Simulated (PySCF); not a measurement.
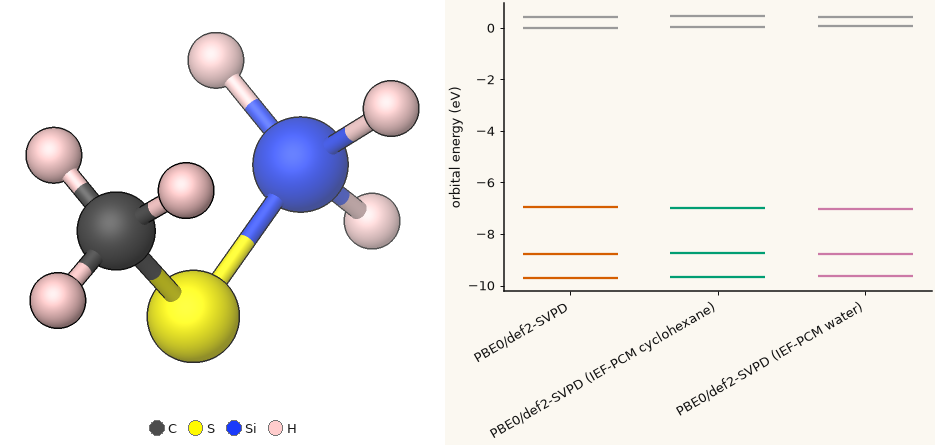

Frontier orbital energies of CH₆SSi (methylsulfanylsilane), SMILES CS[SiH3] at one geometry, PySCF, at a PBE0-D3(BJ)/def2-SVP geometry (no frequency check). Empty levels are grey, levels within 0.1 eV stand side by side; all columns show the same few orbitals around the gap.

Compare the HOMO-LUMO separations.

Answer. The separation grows from 6.96 eV (PBE0/def2-SVPD) to 7.12 eV (PBE0/def2-SVPD (IEF-PCM water)).

```tsv
level	HOMO (eV)	LUMO (eV)	separation (eV)
PBE0/def2-SVPD	−6.97	−0.01	6.96
PBE0/def2-SVPD (IEF-PCM cyclohexane)	−6.98	0.04	7.02
PBE0/def2-SVPD (IEF-PCM water)	−7.05	0.08	7.12
```

Limits of at least one run: empty levels above zero depend strongly on the basis.

Run times: 3 timed runs behind this (TDDFT PBE0/def2-SVPD; inputs of 9 atoms) took 7.2 to 12 s of wall time each, on one thread of Intel Xeon Platinum 8259CL. The hosts were shared with other jobs, which can slow a run.
